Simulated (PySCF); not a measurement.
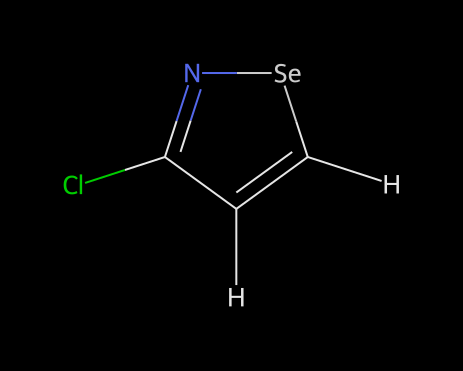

Simulated data, not a measurement (program: PySCF).

2D structure.

Transcribe the drawing into SMILES.

Clc1cc[se]n1

What is the molecular formula?

C3H2ClNSe.

An optimisation with PBE0-D3(BJ)/def2-SVP gave a structure of which point group?

Cs.

The PBE0-D3(BJ)/def2-SVP geometry optimisation behind this (8 atoms in its input) took 35 s on one thread (processor not recorded).
